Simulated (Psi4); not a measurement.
**C2H5NS (SMILES [H]/N=C(/C)S) at CCSD(T)/cc-pVDZ**

Aim: the vertical ionisation energy of C2H5NS at CCSD(T)/cc-pVDZ, from 2 runs. 

Program for the calculation: Psi4 1.11.

1 further run of the same task is left out (set aside as unsound or not needed).

**1. The structure to begin with**

C2H5NS: 9 atoms, total charge 0, spin state singlet. As SMILES, `[H]/N=C(/C)S`. The shape is that of a PBE0-D4/def2-TZVP optimisation. This is one conformer, not always the lowest.

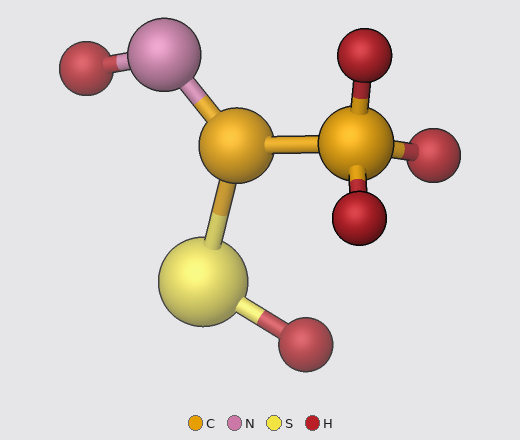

Viewed from a chosen angle; carbon amber, nitrogen pink, sulfur yellow, hydrogen red.

**2. The energy at CCSD(T)/cc-pVDZ**

input.dat reads:

```
memory 1600 MB

molecule {
  0 1
  C      0.539700     0.823300    -0.338400
  C     -0.043800    -0.522700    -0.054500
  N      0.371500    -1.552400    -0.654500
  S     -1.341500    -0.591100     1.162800
  H      0.969200     1.255300     0.568800
  H     -0.231300     1.507700    -0.700900
  H      1.316700     0.718700    -1.094000
  H     -0.111800    -2.401800    -0.366400
  H     -1.380200     0.716700     1.459800
  symmetry c1
  no_reorient
  no_com
}

set {
  basis           cc-pVDZ
  puream          true
  e_convergence   1e-09
  d_convergence   1e-08
  scf_type        pk
  num_frozen_docc 8
}

result, w = energy("ccsd(t)", return_wfn=True)
```

The run is started by

```
$ psi4 -i input.dat -o output.dat -n 1
```

output.dat:

```text
[...]
  Running in c1 symmetry.
[...]
  Nuclear repulsion =  154.765682074114466
[...]
  Multiplicity = 1
[...]
  Nalpha       = 20
  Nbeta        = 20
[...]
    Number of basis functions: 85
[...]
   @RHF iter   1:  -530.48196031823318   -4.55703e-01   5.59415e-03 ADIIS/DIIS
[...]
   @RHF iter  13:  -530.62322429760593   -3.18323e-12   3.60427e-09 DIIS
[...]
    Orbital Energies [Eh]
    ---------------------
    Doubly Occupied:
       1A    -91.970958     2A    -15.554661     3A    -11.323946
       4A    -11.246387     5A     -8.975542     6A     -6.657473
       7A     -6.656038     8A     -6.653756     9A     -1.231172
      10A     -1.031530    11A     -0.973014    12A     -0.757449
      13A     -0.658200    14A     -0.605348    15A     -0.600017
      16A     -0.565023    17A     -0.488063    18A     -0.468986
      19A     -0.413422    20A     -0.365001
[...]
  @RHF Final Energy:  -530.62322429760593
   => Energetics <=
    Nuclear Repulsion Energy =            154.7656820741144656
    One-Electron Energy =               -1036.3858349986073790
    Two-Electron Energy =                 350.9969286268869837
    Total Energy =                       -530.6232242976059297
[...]
 Multipole Moments:
 ------------------------------------------------------------------------------------
     Multipole            Electronic (a.u.)      Nuclear  (a.u.)        Total (a.u.)
 ------------------------------------------------------------------------------------
 L = 1.  Multiply by 2.5417464519 to convert [e a0] to [Debye]
 Dipole X            :         28.7337004          -28.9609977           -0.2272974
 Dipole Y            :         32.3475458          -31.6041577            0.7433882
 Dipole Z            :        -21.4308621           21.7945894            0.3637272
 Magnitude           :                                                    0.8582468
[...]
      * MP2 total energy                      = -531.198644101342893
[...]
      * CCSD total energy                     = -531.241957497299495
[...]
      * CCSD(T) total energy                  = -531.263154478959791
[...]
```

It took 18 s on 1 thread of AMD EPYC 9R45 (Zen 5), shared host; peak memory 0.51 GiB.

**3. The doublet cation, same level**

c2h5ns.dat reads:

```
memory 1600 mb

molecule {
  1 2
  C
  C 1 r2
  N 2 r3 1 a3
  S 2 r4 3 a4 1 d4
  H 1 r5 2 a5 3 d5
  H 1 r6 5 a6 2 d6
  H 1 r7 5 a7 6 d7
  H 3 r8 2 a8 1 d8
  H 4 r9 2 a9 3 d9

  r2 = 1.494251
  r3 = 1.262044
  a3 = 121.07247
  r4 = 1.780596
  a4 = 122.24244
  d4 = -179.99166
  r5 = 1.092752
  a5 = 110.60105
  d5 = -120.44911
  r6 = 1.092818
  a6 = 107.76417
  d6 = 120.99201
  r7 = 1.088853
  a7 = 109.48811
  d7 = 118.99761
  r8 = 1.018853
  a8 = 112.93399
  d8 = -179.99152
  r9 = 1.341658
  a9 = 97.75371
  d9 = -179.95637
  units angstrom
  symmetry c1
}

set {
  basis cc-pVDZ
  reference uhf
  puream true
  e_convergence 1e-09
  d_convergence 1e-08
  scf_type pk
  num_frozen_docc 8
  maxiter 200
}

energy('ccsd(t)')
```

The run is started by

```
$ psi4 -i c2h5ns.dat -o c2h5ns.out -n 1
```

c2h5ns.out:

```text
[...]
  Running in c1 symmetry.
[...]
  Nuclear repulsion =  154.765714573151513
[...]
  Multiplicity = 2
[...]
  Nalpha       = 20
  Nbeta        = 19
[...]
    Number of basis functions: 85
[...]
   @UHF iter   1:  -530.13247757971021   -1.06218e-01   5.87937e-03 ADIIS/DIIS
[...]
   @UHF iter  19:  -530.31002392782534   -2.61480e-12   6.25676e-09 DIIS
[...]
   @S^2 Observed:                9.503872338E-01
[...]
    Orbital Energies [Eh]
    ---------------------
    Alpha Occupied:
       1A    -92.308074     2A    -15.822651     3A    -11.552621
       4A    -11.431816     5A     -9.309926     6A     -7.002778
       7A     -6.988103     8A     -6.986040     9A     -1.501605
      10A     -1.328219    11A     -1.197713    12A     -0.990290
      13A     -0.920164    14A     -0.846090    15A     -0.814261
      16A     -0.780753    17A     -0.738129    18A     -0.730495
      19A     -0.704130    20A     -0.669008
    Alpha Virtual:
      21A     -0.092100    22A     -0.069207    23A     -0.027432
      24A      0.040791    25A      0.049437    26A      0.089936
[...]
  @UHF Final Energy:  -530.31002392782534
   => Energetics <=
    Nuclear Repulsion Energy =            154.7657145731515129
    One-Electron Energy =               -1025.9640352826559138
    Two-Electron Energy =                 340.8882967816790597
    Total Energy =                       -530.3100239278253412
  UHF NO Occupations:
  HONO-2 :   18  A 1.9967148
  HONO-1 :   19  A 1.9023483
[...]
 Multipole Moments:
 ------------------------------------------------------------------------------------
     Multipole            Electronic (a.u.)      Nuclear  (a.u.)        Total (a.u.)
 ------------------------------------------------------------------------------------
 L = 1.  Multiply by 2.5417464519 to convert [e a0] to [Debye]
 Dipole X            :          0.0011550           -0.0016026           -0.0004477
 Dipole Y            :          2.2612033           -0.9602846            1.3009187
 Dipole Z            :          4.8277186           -4.7493867            0.0783320
 Magnitude           :                                                    1.3032750
[...]
      * MP2 total energy                      = -530.839771514894096
[...]
      * CCSD total energy                     = -530.898639783172598
[...]
      * CCSD(T) total energy                     = -530.919871808507196
[...]
```

Run time: 63 s. Hardware: 1 thread of AMD EPYC 9R45 (Zen 5), shared host; peak memory 0.54 GiB.

**4. Summary of results**

At CCSD(T)/cc-pVDZ, 8 core orbitals frozen:

| quantity | value |
| --- | --- |
| singlet C2H5NS: total energy | -531.26315 Eh |
| singlet C2H5NS: HOMO energy (Hartree–Fock orbitals) | -9.93 eV |
| singlet C2H5NS: LUMO energy (Hartree–Fock orbitals) | 3.89 eV |
| singlet C2H5NS: HOMO–LUMO gap (Hartree–Fock orbitals) | 13.83 eV |
| singlet C2H5NS: correlation energy (8 core orbitals frozen) | -639.9 mEh |
| singlet C2H5NS: (T) correction | -21.20 mEh |
| singlet C2H5NS: T1 diagnostic | 0.012 |
| doublet cation: total energy | -530.91987 Eh |
| doublet cation: HOMO energy (Hartree–Fock orbitals) (highest over α and β) | -17.62 eV |
| doublet cation: LUMO energy (Hartree–Fock orbitals) (lowest over α and β) | -7.33 eV |
| doublet cation: correlation energy (8 core orbitals frozen) | -609.8 mEh |
| doublet cation: (T) correction | -21.23 mEh |
| doublet cation: ⟨S²⟩ of the reference determinant | 0.950 |
| doublet cation: T1 diagnostic | 0.042 |
| vertical ionisation energy (to the doublet cation) | 9.341 eV |

**Reading.** Removing an electron at fixed nuclei costs 9.34 eV (901 kJ/mol). The triples (singlet C2H5NS) make up 3.3 % of the correlation energy. ⟨S²⟩ (doublet cation) is 0.95 where a pure doublet has 0.75: the reference is spin-contaminated. The triples (doublet cation) make up 3.5 % of the correlation energy.
